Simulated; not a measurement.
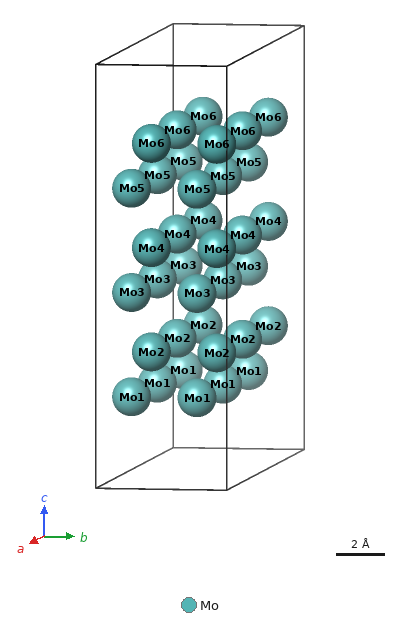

*The input geometry (spheres-only view of the 3 × 2 repeat of the cell, with the vacuum cut short, seen slightly off an axis; atoms are numbered from 1 in the order of the input).*

## Single-point calculation of Mo

Mo (slab, 6 atoms in the cell), computed with DFT, PBE, plane waves, PAW, no spin polarisation.

Figures and captions count atoms from 1; the log counts them from 0 in places.

Input
```yaml
crystal:
  lattice:
    - [2.7373676766, 0.0, 0.0]
    - [-0.9124558922, 2.5808149956, 0.0]
    - [0.0, 0.0, 27.1753]
  atoms:
    - { symbol: Mo, position: [0.25, 0.25, 0.2943857705] }
    - { symbol: Mo, position: [0.75, 0.75, 0.3766314623] }
    - { symbol: Mo, position: [0.25, 0.25, 0.4588771541] }
    - { symbol: Mo, position: [0.75, 0.75, 0.5411228459] }
    - { symbol: Mo, position: [0.25, 0.25, 0.6233685377] }
    - { symbol: Mo, position: [0.75, 0.75, 0.7056142295] }
kpoints:
  mp_grid: { grid: [13, 13, 1] }
scf:
  occupations: { method: fermi_dirac, width: 0.1 }
hamiltonian:
  xc: pbe
  pseudopotentials: { kind: paw }
output:
  forces: true
  stress: true
  eigenvalues: true
  populations: true
  write_density: true
  write_potential: true
  elf: true
  volumetric_format: npy
efield:
  axis: 3
  amplitude: 0
  dipole_correction: true
basis:
  ecutrho_ratio: 6
```

Machine: 2 threads of Intel Xeon (Sapphire Rapids), 64 GiB of memory available, shared host.

Launched with:
```bash
dft run input.yaml --threads 2 --pin off --max-ram 4096MiB --backend cpu --events-out ev --progress --plain --runs-dir out
```

Log
```
Engine: dft, x86_64-unknown-linux-gnu
Pseudopotentials: kind: paw
Pseudopotential: Mo, paw, valence charge 14, recommended cutoff 420 eV (normal), Mo.paw
Functional definition: PBE
  parameter kappa = 0.804
  parameter beta = 0.06672455060314922
  exchange = pbe_x(kappa = kappa, mu = beta*pi^2/3)
  correlation = pbe_c(beta = beta)
Crystal: 6 atoms, lattice volume = 191.984 Å³
Basis set: ecut = 420 eV, 3813 PW (Γ), exchange–correlation on 48×48×450 points (8 copies of the dense FFT grid, shifted against one another)
Bands: 51, of which v1, the nominal top of the filled ones, is band 42 counted from 1 (41 counted from 0)
Symmetry: 4 space group operations
k-points: 49 of 169
Non-local potential: Mo, projectors of the file, l = 0: 3, l = 1: 2, l = 2: 2, l = 3: 1
PAW form: soft (Blöchl's): semilocal exchange-correlation on the pseudo side does not see the compensation charge
PAW one-centre angular grid: Mo, 590 points (default); XC on 64 Gauss nodes
Initial density: superposition of atomic densities (neutral atoms: chi_scale 0, normalization atom), corrected by the library's trained network
Initial wavefunctions: pseudopotential atomic-orbital guess
Functional: x = pbe(κ = 0.804, μ = 0.2195149727645171), c = pbe(β = 0.06672455060314922)
SCF iter   1: F=—  HF=-29733.673869 eV  |F-HF|=—  |Δ(HF+E_count)|=         —  Δρ=4.22e-3  dr2=2.59e-1  ethr=1.77e-3  p=0.000 e·Å  D=1.49e-13 V/Å  ΔV_dip=-0.00 eV  dr2_dipole=6.71e-7  V_vac-E_F(+/−)=4.86/4.87 eV  ⟨swp⟩=8.5  Hψ=25358  notcnv=0  defer=36
efield: sawtooth ramp at fractional position 0.9500 (placed from the atoms, in the widest stretch of the axis that holds none; the zero of the levels goes with the place), width 0.1000; the density the first Hamiltonian is built on has a dipole p = 0.000 e·Å; the dipole correction subtracts the counter field D = 1.49e-13 V/Å, which shifts the + side's vacuum level by -0.00 eV against the − side's; the planar-averaged density in the ramp window peaks in size at 6.5e-5 e/Å³
automatic band count: the SCF goes on with 60 bands, as 51 were too few: the levels above may hold too much charge
preconditioner: auto → LDOS  [metal: Δε(μ)=0.013 eV  Ē_g=5.329 eV  σ=0.100 eV  W_gap=0.03  n_scr=20 (ndim 8)  ℏωp=16.1 eV  f_vac=0.449  D(μ)=4.95/eV (n_scr^D=18)  β→1.0]
SCF iter   2: F=—  HF=-29733.668901 eV  |F-HF|=—  |Δ(HF+E_count)|=   4.97e-3  Δρ=2.01e-3  dr2=2.57e-2  ethr=3.09e-4  p=0.000 e·Å  D=4.44e-7 V/Å  ΔV_dip=-0.00 eV  dr2_dipole=7.28e-7  V_vac-E_F(+/−)=4.68/4.68 eV  ⟨swp⟩=1.8  Hψ=3630  notcnv=0  defer=48
SCF iter   3: F=—  HF=-29733.666084 eV  |F-HF|=—  |Δ(HF+E_count)|=   2.82e-3  Δρ=4.26e-4  dr2=1.34e-3  ethr=3.05e-5  p=0.000 e·Å  D=8.60e-7 V/Å  ΔV_dip=-0.00 eV  dr2_dipole=6.28e-8  V_vac-E_F(+/−)=4.69/4.69 eV  ⟨swp⟩=2.1  Hψ=3735  notcnv=0  defer=48
SCF iter   4: F=—  HF=-29733.665943 eV  |F-HF|=—  |Δ(HF+E_count)|=   1.41e-4  Δρ=1.30e-4  dr2=7.42e-5  ethr=1.59e-6  p=0.000 e·Å  D=7.50e-8 V/Å  ΔV_dip=-0.00 eV  dr2_dipole=1.20e-8  V_vac-E_F(+/−)=4.67/4.67 eV  ⟨swp⟩=2.2  Hψ=3973  notcnv=0  defer=48
SCF iter   5: F=—  HF=-29733.666265 eV  |F-HF|=—  |Δ(HF+E_count)|=   3.22e-4  Δρ=5.13e-5  dr2=1.77e-5  ethr=8.83e-8  p=-0.000 e·Å  D=-1.96e-7 V/Å  ΔV_dip=0.00 eV  dr2_dipole=1.75e-9  V_vac-E_F(+/−)=4.67/4.67 eV  ⟨swp⟩=3.1  Hψ=4771  notcnv=0  defer=48
SCF iter   6: F=—  HF=-29733.666267 eV  |F-HF|=—  |Δ(HF+E_count)|=   1.79e-6  Δρ=1.97e-5  dr2=3.08e-6  ethr=2.11e-8  p=-0.000 e·Å  D=-2.12e-7 V/Å  ΔV_dip=0.00 eV  dr2_dipole=3.73e-11  V_vac-E_F(+/−)=4.66/4.66 eV  ⟨swp⟩=2.0  Hψ=3804  notcnv=0  defer=48
SCF iter   7: F=—  HF=-29733.666267 eV  |F-HF|=—  |Δ(HF+E_count)|=   1.72e-7  Δρ=6.58e-6  dr2=2.39e-7  ethr=3.67e-9  p=-0.000 e·Å  D=-1.40e-7 V/Å  ΔV_dip=0.00 eV  dr2_dipole=5.35e-11  V_vac-E_F(+/−)=4.66/4.66 eV  ⟨swp⟩=2.0  Hψ=3872  notcnv=0  defer=48
SCF iter   8: F=-29733.666267 eV  HF=-29733.666267 eV  |F-HF|=2.76e-8  |Δ(HF+E_count)|=   5.40e-8  Δρ=2.42e-6  dr2=1.47e-8  ethr=1.19e-10  p=-0.000 e·Å  D=-5.18e-8 V/Å  ΔV_dip=0.00 eV  dr2_dipole=7.88e-12  V_vac-E_F(+/−)=4.66/4.66 eV  ⟨swp⟩=18.2  Hψ=22820  notcnv=0
SCF 1 converged in 8 iterations: F = -29733.666267 eV  dr2 = 1.47e-8
  greatest PAW one-centre occupation: 0.998 electrons in one spin orbital (limit 2), on the Mo atom at site 5 (counted from 0), in its partial waves of l = 0
```

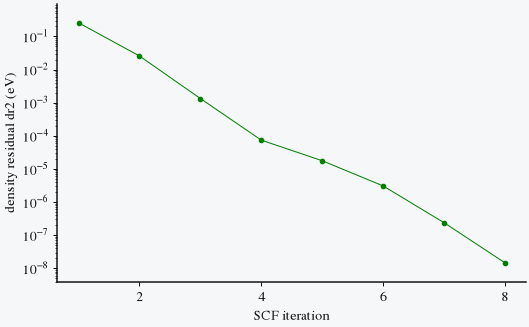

*Convergence of the self-consistent field: density residual dr2 against the SCF iteration.*

The residual falls at every step.

```
WARN: The output density's exchange-correlation potential varies sharply where the density is thin. Do not read a vacuum level from v_tot or v_xc, or from such a field of the output density. On a cell that repeats whose density bears no net charge and no dipole along the vacuum's axis use v_es (v_loc + v_h of the components); under efield.dipole_correction with no amplitude use v_es + v_field, which holds any external_charges[].barrier, or the levels of the report's work_function block, which leave it out; under a non-zero efield.amplitude the vacuum is tilted and has no level; on a cell that repeats and bears such a dipole with no correction it is tilted too, and efield.dipole_correction with no amplitude gives each side of its ramp a level where efield: is served; in a cell that repeats whose density bears a net charge (total_charge, or a fill off its count) it is curved and has none; of a slab under crystal.periodic whose density bears no net charge use v_es, which has a level on each side, short of where the two are joined; of another it falls or rises all the way out and has none; of a slab beside external_charges read slab_vacuum_level instead, which it has where they leave it neutral. The grid or the basis barely resolves most such structure, and the values can differ between equally converged runs; as a rule a tighter scf.convergence.dr2_threshold does not remove it. Where the density itself ripples (under the LDA too) a higher basis.ecutwfc lessens it. The files hold the spikes' plane waves up to the density's cutoff. Files: v_tot_of_output_density and the like, and their columns of v_z.tsv (output.write_potential); v_xc_of_output_density and the like, and their columns of v_comp_z.tsv (output.write_potential_components). Measured: with its Gaussian average of σ = 0.25 Å subtracted twice, the exchange-correlation potential is over 0.1 eV at 532 of the grid points where the equally averaged density (valence and model cores) is under 1e-3 e/Å³, and 0.359 eV at the most among them, at an averaged density of 2.3e-8 e/Å³. The input density's (outcome.potential() and, of a run that writes arrays, v_tot and v_xc) is over 0.1 eV, so measured, at 51 points of its own thin density, 0.144 eV at the most. See output.write_potential in the manual, Limitations
SCF converged after 8 iterations
Free energy (F): -29733.666267 eV
Harris-Foulkes:  -29733.666267 eV  (|F-HF|=2.76e-8)
Internal energy: -29733.500699 eV  (E = F + TS)
E sigma→0 (E₀):  -29733.583483 eV
Entropy (-TS):   -0.165569 eV (-27.595 meV/atom)
Fermi energy:    8.025722 eV
Dipole field:    D = 0.000004 V/Å  (p = 0.000004 e·Å, saw-weighted, corrected)
Work function:   Φ+ = 4.6586 eV   Φ− = 4.6587 eV
Levels:          The Fermi level and band energies are counted from a zero that moves with the ramp; work functions are not
--- Per-component energies (eV) ---
  E_band       = -1420.445201
  E_kinetic    = 2637.002011
  E_local      = -111547.163642  (includes V_loc(G=0)·N_el)
  E_nonlocal   = 857.622693
  E_hartree    = 54431.754915
  E_xc         = -1096.486468
  E_vxc        = -1367.982802  (∫ρ·V_xc dr)
  E_paw        = -19207.360436  (= ΣΔE_a)
  E_vpaw       = -863.405042  (= ΣTr[D̂ρ^β])
  E_aug_tail   = -0.000029  (compensation charges beyond the density's cutoff)
  E_efield     = 0.000000  (sawtooth field / dipole correction)
  E_vefield    = 0.000000  (∫n·V_field dr)
  E_ewald      = 44191.130256
  E_smearing   = -0.165569  (= −TS)
  E_closure    = -0.000000  (closes the sum)
  Σ components = -29733.666267   (vs F -29733.666267, Δ=0.00e0)
--- Forces (eV/Å), atoms counted from 1 ---
  atom   1  Mo     0.00000000     0.00000000     0.62326617
  atom   2  Mo     0.00000000    -0.00000000    -0.64018236
  atom   3  Mo     0.00000000     0.00000000     0.00826787
  atom   4  Mo     0.00000000     0.00000000    -0.00826840
  atom   5  Mo    -0.00000000     0.00000000     0.64018179
  atom   6  Mo     0.00000000     0.00000000    -0.62326596
  max |Σ_I F_I| component: 8.99e-7 eV/Å
--- Stress (GPa, compression-positive) ---
       -3.688456       0.035404       0.000000
        0.035404      -3.663422       0.000000
        0.000000       0.000000      -2.245920
  P = ⅓ Tr σ = -3.1993 GPa (-31.993 kbar)
--- Band table (eV; the first three rows and the last of 49) ---
  k-point 0: bands = ["-53.2938", "-53.2541", "-53.1726", "-53.0873", "-52.9921", "-52.9904", "-27.8631", "-27.6645", "-27.3729", "-27.0673", "-26.9974", "-26.9258", "-26.8116", "-26.7945", "-26.6567", "-26.6393", "-26.6383", "-26.6383", "-26.5948", "-26.5894", "-26.5311", "-26.5249", "-26.3921", "-26.3921", "1.0489", "1.7333", "2.5961", "2.8250", "3.1517", "3.2134", "4.7223", "5.0077", "5.4613", "5.9426", "6.3198", "6.4802", "6.5528", "6.5800", "6.6534", "6.7221", "6.8859", "7.5560", "7.5822", "8.5329", "8.6586", "9.1450", "9.1564", "9.2504", "9.4671", "9.4722", "9.6367", "9.6922", "9.7091", "9.7144", "9.8363", "9.9446", "10.0412", "10.2274", "10.2867", "11.2458"]
  k-point 1: bands = ["-53.2835", "-53.2452", "-53.1655", "-53.0823", "-52.9861", "-52.9845", "-27.8416", "-27.6541", "-27.3815", "-27.1004", "-27.0157", "-26.9368", "-26.8521", "-26.7922", "-26.6748", "-26.6727", "-26.6602", "-26.6579", "-26.6247", "-26.6138", "-26.5559", "-26.5472", "-26.4198", "-26.4198", "1.2373", "1.9103", "2.7723", "3.0027", "3.3349", "3.4011", "4.7746", "5.0485", "5.4902", "5.9673", "6.2832", "6.3213", "6.4005", "6.5165", "6.5209", "6.7735", "7.0561", "7.2568", "7.8054", "8.1414", "8.6417", "8.8898", "9.0086", "9.0147", "9.3536", "9.3576", "9.5472", "9.6199", "9.6833", "9.7728", "9.9584", "10.1194", "10.3164", "10.3582", "10.5742", "11.5710"]
  k-point 2: bands = ["-53.2546", "-53.2201", "-53.1461", "-53.0690", "-52.9693", "-52.9683", "-27.7810", "-27.6301", "-27.4180", "-27.2021", "-27.0828", "-27.0038", "-26.9483", "-26.8155", "-26.7722", "-26.7710", "-26.7141", "-26.7128", "-26.6754", "-26.6539", "-26.6144", "-26.6061", "-26.4569", "-26.4555", "1.7579", "2.3735", "3.1962", "3.4687", "3.8006", "3.8530", "4.9026", "5.1385", "5.5488", "5.9036", "5.9388", "6.0540", "6.1956", "6.2952", "6.4166", "6.6811", "7.1814", "7.2686", "7.7081", "7.7346", "8.3485", "8.8735", "8.8926", "9.0851", "9.2270", "9.3874", "9.3903", "9.6178", "9.7514", "9.7942", "10.0852", "10.2334", "10.4608", "10.6559", "11.0289", "12.3027"]
  k-point 48: bands = ["-53.0492", "-53.0234", "-52.9618", "-52.8982", "-52.7909", "-52.7906", "-27.9104", "-27.8445", "-27.7176", "-27.5841", "-27.4892", "-27.4803", "-27.4613", "-27.4565", "-27.4057", "-27.3267", "-27.2569", "-27.1196", "-27.1008", "-26.9764", "-26.9656", "-26.9067", "-26.7373", "-26.6271", "2.8243", "2.8866", "2.9455", "3.2603", "3.4137", "3.4938", "3.9212", "4.0125", "4.4536", "4.9208", "5.6653", "5.6719", "6.8496", "7.1251", "8.3023", "8.3877", "8.6115", "8.8341", "9.1214", "9.3454", "9.8863", "10.0513", "10.2324", "11.2140", "11.2816", "11.7082", "11.8806", "12.0915", "12.1745", "12.3187", "12.4642", "12.5068", "13.7601", "14.9384", "15.6050", "16.0056"]
--- Löwdin populations: 6 sites ---
  site symbol       q [e]
     0     Mo     13.9558
     1     Mo     13.9021
     2     Mo     13.9088
     3     Mo     13.9088
     4     Mo     13.9021
     5     Mo     13.9558
  spilling = 0.005556 (of n_electrons = 84.000000)
```

File populations.tsv
```
# site	symbol	l	j	q
# orbitals = lowdin
# n_electrons = 84.000000
# spilling = 0.005556
0	Mo	0_4S	-	1.958812
0	Mo	0_5S	-	0.802303
0	Mo	1_4P	-	5.983410
0	Mo	2_4D	-	5.211240
1	Mo	0_4S	-	1.945778
1	Mo	0_5S	-	0.750264
1	Mo	1_4P	-	5.985689
1	Mo	2_4D	-	5.220341
2	Mo	0_4S	-	1.945057
2	Mo	0_5S	-	0.749362
2	Mo	1_4P	-	5.985684
2	Mo	2_4D	-	5.228708
3	Mo	0_4S	-	1.945057
3	Mo	0_5S	-	0.749362
3	Mo	1_4P	-	5.985684
3	Mo	2_4D	-	5.228708
4	Mo	0_4S	-	1.945778
4	Mo	0_5S	-	0.750264
4	Mo	1_4P	-	5.985689
4	Mo	2_4D	-	5.220341
5	Mo	0_4S	-	1.958812
5	Mo	0_5S	-	0.802303
5	Mo	1_4P	-	5.983410
5	Mo	2_4D	-	5.211239
```

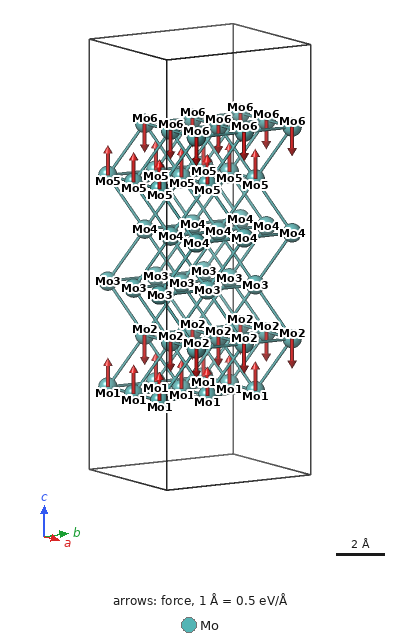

*Forces on the atoms as red arrows (ball-and-stick view of the 3 × 3 repeat of the cell, with the vacuum cut short, seen slightly off an axis; atoms are numbered from 1 in the order of the input); the smallest are left out.*

The largest act on Mo2, Mo5 (0.64 eV/Å); Mo1, Mo6 (0.62 eV/Å). The geometry is not a stationary point of this energy.

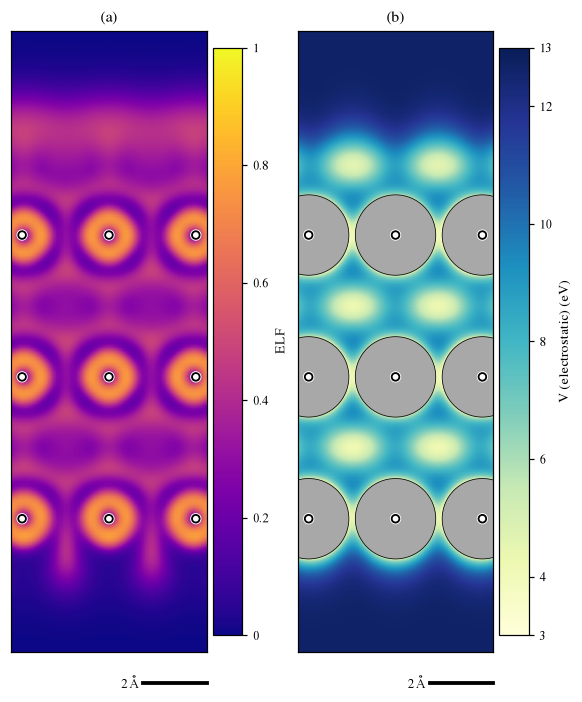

*(a) electron localisation function; (b) electrostatic potential (local pseudopotential plus Hartree) felt by an electron on the (010) plane of the calculation cell, a cut from vacuum to vacuum. Circles mark the nuclei in the plane (Mo). Grey discs, where drawn, cover atomic cores.*

Mo–Mo (2.74 Å): the ELF is about 0.30 at the midpoint (no localised pair between them). The strong features right at Mo lie inside the PAW spheres (semicore, d or f shells) and say nothing about bonding. Core electrons are frozen (PAW), so the fields are smoothed inside the atomic spheres.

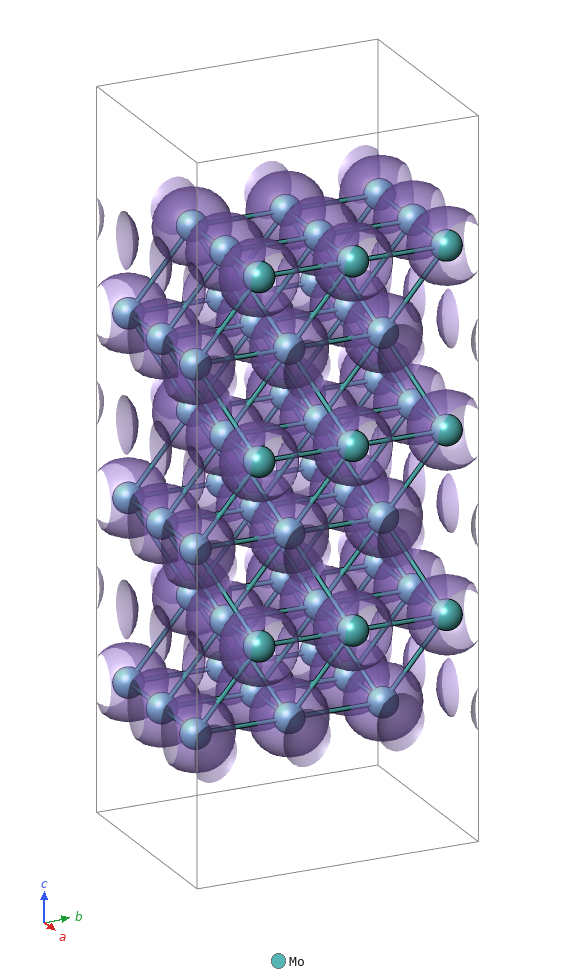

*Isosurface of the valence electron density at 0.8 e/Å³ (purple), seen slightly off an axis. Sticks mark near contacts.*

At this value the density breaks into separate islands; it holds about 70 % of the electrons treated as valence (semicore included). It is pinched off along the Mo–Mo (2.74 Å) contacts. On the grid the lowest density along these lines, outside the cores, is 0.38 e/Å³ (Mo–Mo, 2.74 Å).

Key numbers

```csv
quantity,value
outcome,converged
electrons treated,84
free energy,−29733.6663 eV
Fermi energy,8.026 eV
largest force (length of the vector),0.640 eV/Å
wall time,25 s (CPU time 48 s)
peak memory,0.79 GiB
```

Notes

Settings chosen away from the usual ones: basis.ecutrho_ratio = 6. The program warns: the exchange-correlation potential is rough where the density is thin.
